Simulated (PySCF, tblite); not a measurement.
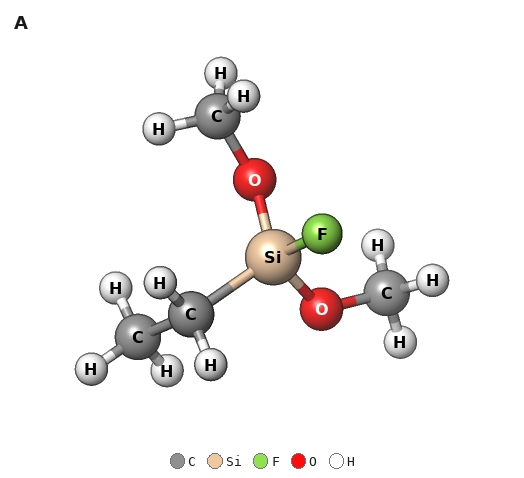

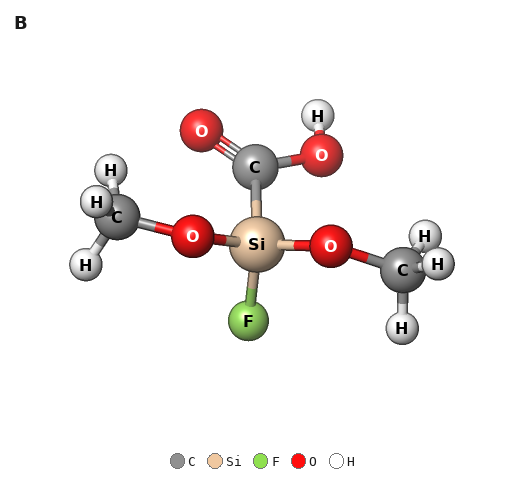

Two related species, optimised with GFN2-xTB; properties computed with PySCF 2.14.0. Both: charge 0, singlet.

> What are A and B?

A is C4H11FO2Si (CC[Si](F)(OC)OC), B is C3H7FO4Si (CO[Si](F)(OC)C(=O)O).

Compare them. With PBE0/pcSseg-1: dipole moment (D), HOMO–LUMO gap (eV), HOMO energy (Kohn–Sham orbital) (eV), shielding of Si (ppm), Hirshfeld charge of Si (e), IAO charge of Si (e). With GFN2-xTB: mean Si–C length (Å), mean Si–F length (Å), mean Si–O length (Å).

| quantity | A | B |
| --- | --- | --- |
| dipole moment (D) | 1.38 | 1.61 |
| HOMO–LUMO gap (eV) | 9.37 | 7.21 |
| HOMO energy (Kohn–Sham orbital) (eV) | −8.26 | −7.98 |
| shielding of Si (ppm) | 398.6 | 435.9 |
| Hirshfeld charge of Si (e) | 0.53 | 0.54 |
| IAO charge of Si (e) | 1.63 | 1.63 |
| mean Si–C length (Å) | 1.890 | 1.921 |
| mean Si–F length (Å) | 1.628 | 1.621 |
| mean Si–O length (Å) | 1.613 | 1.597 |

Each is one conformer, and GFN2-xTB frequency runs at these geometries show minima.

The geometry is semi-empirical. Around Si such bond lengths and angles can be off by a tenth of an ångström or more and by several degrees, and values that hang on the shape move with them.

Wall times with 16 to 19 atoms in the input: PBE0/pcSseg-1 NMR shielding in PySCF (2 runs), 36 to 48 s each. They ran on one thread of Arm Neoverse V1. Each time covers all that its run computed. The hosts were shared with other jobs, which can slow a run.
